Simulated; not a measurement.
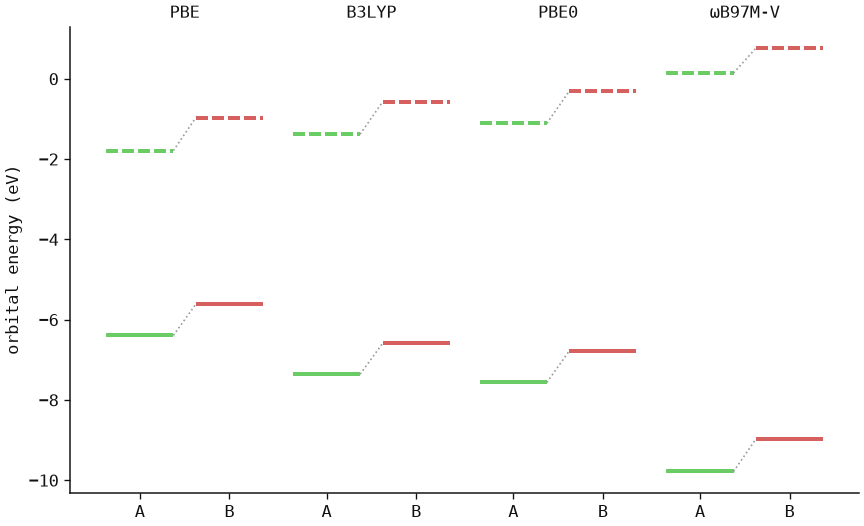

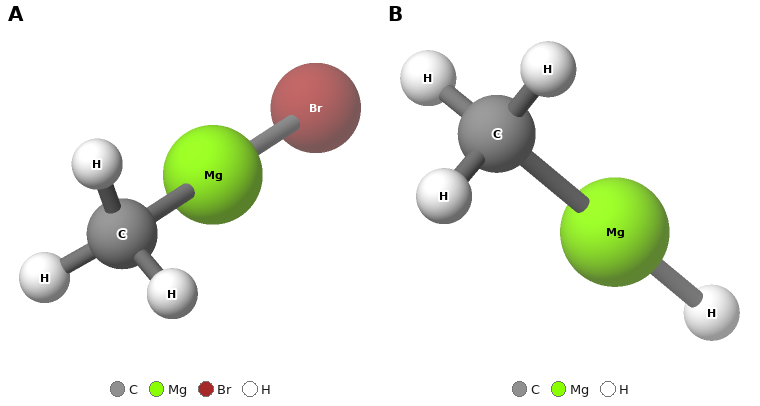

One change: A, CH₃BrMg (SMILES [CH3][Mg][Br]), becomes B, CH₄Mg (SMILES [CH3][MgH]). Br on Mg is replaced by H. HOMO (solid) and LUMO (dashed) computed in def2-TZVPP at PBE0-D4/def2-TZVP geometries, both minima by their frequencies, gas phase. Empty levels above zero depend strongly on the basis.

What does the change do to HOMO and LUMO?

Answer. PBE: the HOMO rises by 0.78 eV, the LUMO rises by 0.82 eV, and the separation goes from 4.60 to 4.65 eV. B3LYP: the HOMO rises by 0.77 eV, the LUMO rises by 0.80 eV, and the separation goes from 5.98 to 6.02 eV. PBE0: the HOMO rises by 0.78 eV, the LUMO rises by 0.80 eV, and the separation goes from 6.46 to 6.47 eV. ωB97M-V: the HOMO rises by 0.81 eV, the LUMO rises by 0.62 eV, and the separation goes from 9.93 to 9.74 eV.

Do the functionals agree on the effect?

Answer. They agree on the direction for both levels; the HOMO shift lies between 0.77 and 0.81 eV and the LUMO shift between 0.62 and 0.82 eV, while the separations themselves differ by up to 5.3 eV between functionals.
